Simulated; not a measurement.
# Neighbours in SnBr₂, shell by shell

SnBr₂, cubic, space group Fm3̄m (No. 225), a = 7.327 Å. The picture shows the structure after relaxing cell and atoms with PBE.

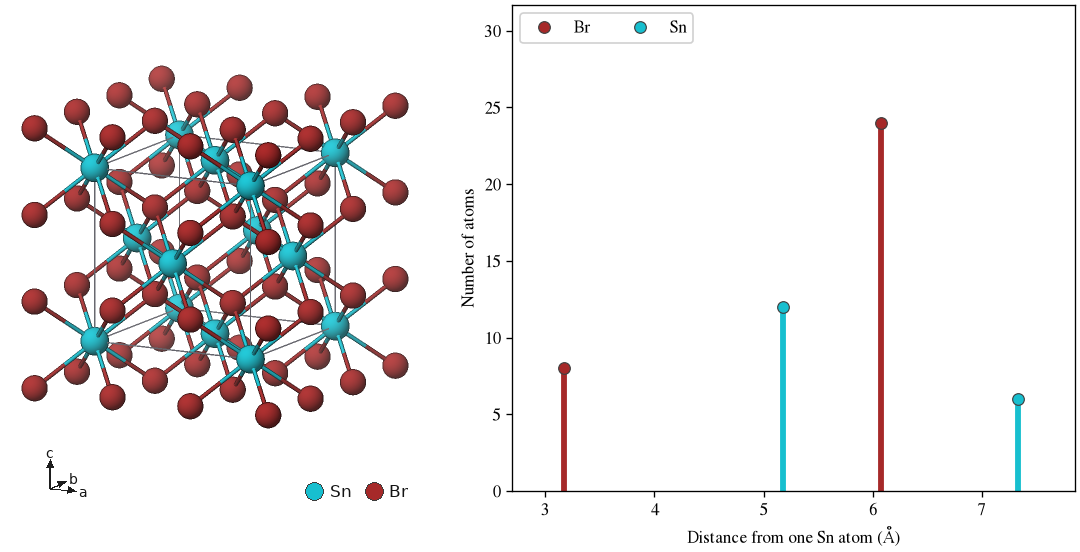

Counting outward from one Sn, the atoms come in shells: 8 Br at 3.17 Å, 12 Sn at 5.18 Å, 24 Br at 6.08 Å and 6 Sn at 7.33 Å. These are the distances at which a pair distribution function of the crystal peaks. The nearest other Sn atoms lie 5.18 Å away, 1.63 times as far as the first shell.

```
distance (Å)  element  atoms
       3.173       Br      8
       5.181       Sn     12
       6.075       Br     24
       7.327       Sn      6
```

This arrangement was built for the calculation; it isn't taken from a measured crystal.

Measured cost: 1.9 s on 4 threads of Arm Neoverse V1, shared host (cell relaxation, PBE, SnBr2, 3 atoms, k-mesh 6×6×6, cutoff 420 eV).
